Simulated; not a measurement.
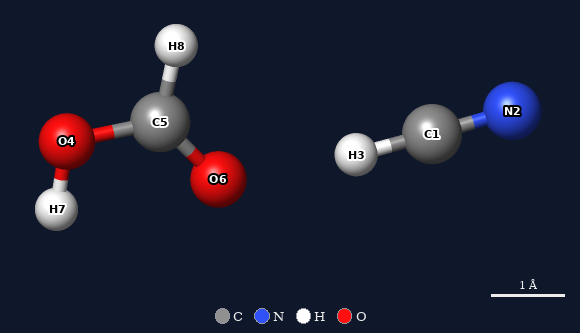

C2H3NO2, before the relaxation. The picture is a ball-and-stick view, seen at a tilt.

All numbers below come from RKS PBE0-D4/def2-TZVP.

The input:
```yaml
crystal:
  periodic: [false, false, false]
  atoms:
    - {symbol: C, position_ang: [0.021038, -0.050959, -2.626364]}
    - {symbol: N, position_ang: [-0.111254, 0.210977, -3.757193]}
    - {symbol: H, position_ang: [0.137078, -0.280502, -1.556297]}
    - {symbol: O, position_ang: [-0.012262, 0.032822, 2.565228]}
    - {symbol: C, position_ang: [-0.116600, 0.239604, 1.247383]}
    - {symbol: O, position_ang: [0.266058, -0.534485, 0.391441]}
    - {symbol: H, position_ang: [0.421984, -0.843672, 2.682163]}
    - {symbol: H, position_ang: [-0.606141, 1.226216, 1.053638]}
basis:
  gaussian: {orbitals: def2-TZVP}
hamiltonian: {xc: pbe0, dispersion: d4}
relax: {f_tol: 0.005, max_steps: 200}
```

Run as
```bash
dft run in.yaml --threads 4 --pin off --events-out ev --progress --plain --max-ram 9574MiB
```

**What does the optimiser find from here?**

The atom that moves furthest after the best rigid fit is H8 (0.15 Å). Largest moves by element: H 0.15 Å, N 0.13 Å, O 0.13 Å, C 0.07 Å. Among the contacts that change: C1–H3 1.101 → 1.078 Å, C1–N2 1.168 → 1.147 Å, C5–H8 1.118 → 1.098 Å, C5–O6 1.216 → 1.200 Å. Over 12 accepted moves (14 points after the start) the energy falls by 0.067 eV. Largest force component: 2.5 eV/Å at the start, 0.0046 eV/Å at the end. The line search rejected the trial steps at points 3, 12 of the run, counted from 0. The run took 23 s on 4 threads of Arm Neoverse V2 (shared host).

Final geometry:

```xyz
8

C     0.0320   -0.0737   -2.6856
N    -0.0605    0.1105   -3.8134
H     0.1142   -0.2372   -1.6230
O     0.0149   -0.0218    2.5868
C    -0.1352    0.2776    1.3044
O     0.2103   -0.4221    0.3932
H     0.4450   -0.8893    2.6425
H    -0.6208    1.2561    1.1952
```

The end point in the same view:

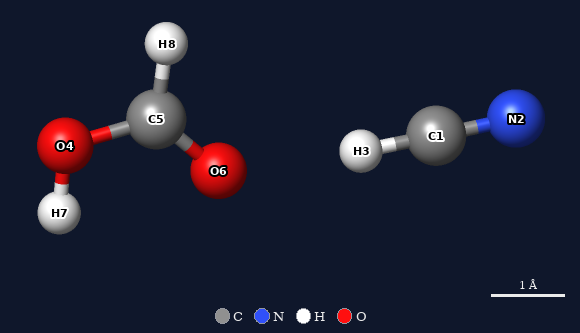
